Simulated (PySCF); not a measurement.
# Sn⁻: atomic calculation

System: Sn⁻, configuration 1s2 2s2 2p6 3s2 3p6 3d10 4s2 4p6 4d10 5s2 5p3, multiplicity 4.
Method: unrestricted PBE, dyall-av2z, non-relativistic, point nucleus (PySCF).

## Results in brief

```
      quantity                                        value
       outcome  converged; a filled orbital lies above zero
  total energy                           −6024.9228 hartree
kinetic energy                            6022.5661 hartree
          ⟨S²⟩                                        3.751
SCF iterations                                            7
      hardware                    1 CPU thread, shared host
      CPU time                      4.3 s (integrals apart)
```

## Notes

The highest filled orbital (5p, 0.901 eV) lies above zero. That is common for anions, where the functional's self-interaction leaves the outer electrons unbound; only the finite basis holds them, so such levels depend on it. Relativity is left out, which matters for an atom this heavy.

## Input
```python
from pyscf import gto, scf, dft, mp, cc
import basis_set_exchange as bse
mol = gto.M(atom="Sn 0 0 0", charge=-1, spin=3, symmetry="D2h",
            basis=gto.basis.parse(bse.get_basis("dyall-av2z", elements=["Sn"], fmt="nwchem")))
mf = dft.UKS(mol, xc="PBE")
mf.irrep_nelec = {'Ag': (9, 9), 'B1g': (2, 2), 'B2g': (2, 2), 'B3g': (2, 2), 'B1u': (4, 3), 'B2u': (4, 3), 'B3u': (4, 3)}
mf.kernel()
```

The script is an equivalent of what the driver set up; the driver started from orbitals of its own, so the log can be shorter than this script's would be, and it computed the properties (radii, ⟨L²⟩, response) afterwards. It held the occupations shell by shell, which the script's counts by irreducible representation don't always enforce.

## Log (extracts)
```
damping factor = 0
level_shift factor = 0
DIIS = <class 'pyscf.scf.diis.CDIIS'>
diis_start_cycle = 1
diis_space = 10
diis_damp = 0
SCF conv_tol = 1e-09
SCF conv_tol_grad = None
number electrons alpha = 27  beta = 24
XC functionals = PBE
    J. P. Perdew, K. Burke, and M. Ernzerhof.,  Phys. Rev. Lett. 77, 3865 (1996)
    J. P. Perdew, K. Burke, and M. Ernzerhof.,  Phys. Rev. Lett. 78, 1396 (1997)
    J. P. Perdew, K. Burke, and M. Ernzerhof.,  Phys. Rev. Lett. 77, 3865 (1996)
    J. P. Perdew, K. Burke, and M. Ernzerhof.,  Phys. Rev. Lett. 78, 1396 (1997)
cycle= 1 E= -6024.92266501915  delta_E= -0.033  |g|= 0.0249  |ddm|= 0.359
cycle= 2 E= -6024.92253061878  delta_E= 0.000134  |g|= 0.0214  |ddm|= 0.0922
cycle= 3 E= -6024.92280648866  delta_E= -0.000276  |g|= 0.0133  |ddm|= 0.0649
cycle= 4 E= -6024.92284388926  delta_E= -3.74e-05  |g|= 0.00187  |ddm|= 0.00969
cycle= 5 E= -6024.9228479378  delta_E= -4.05e-06  |g|= 0.00021  |ddm|= 0.00685
cycle= 6 E= -6024.92284800631  delta_E= -6.85e-08  |g|= 1.28e-05  |ddm|= 0.000846
cycle= 7 E= -6024.92284800659  delta_E= -2.76e-10  |g|= 8.61e-07  |ddm|= 5.8e-05
converged SCF energy = -6024.92284800659  <S^2> = 3.750809  2S+1 = 4.0004045
```

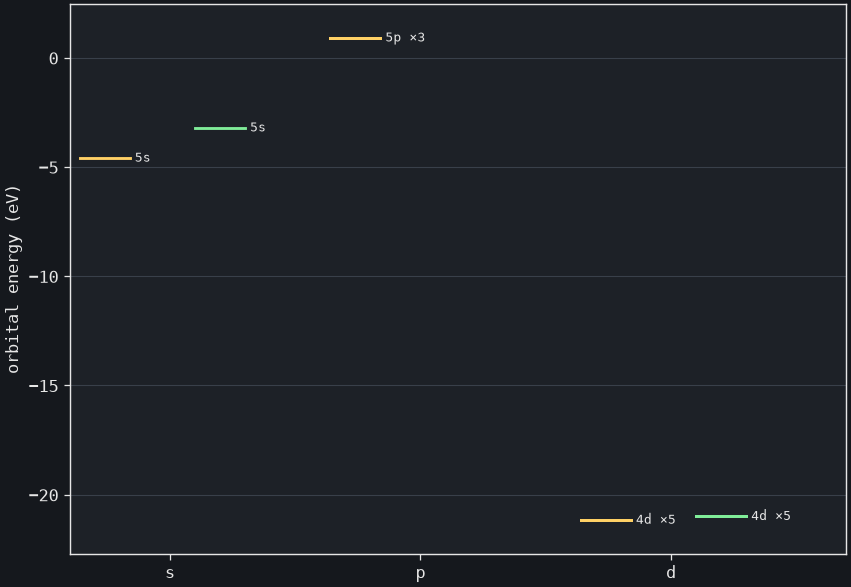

Fig. 1: Orbital energies of the mean field, from the top down to −21.2 eV, by angular momentum, α spin at the left of each column and β at the right; ×n counts the orbitals under one label. The highest filled orbital is 5p α at 0.901 eV, the lowest empty one p β at 2.31 eV. A filled level above zero isn't a property of the atom (see the remarks).
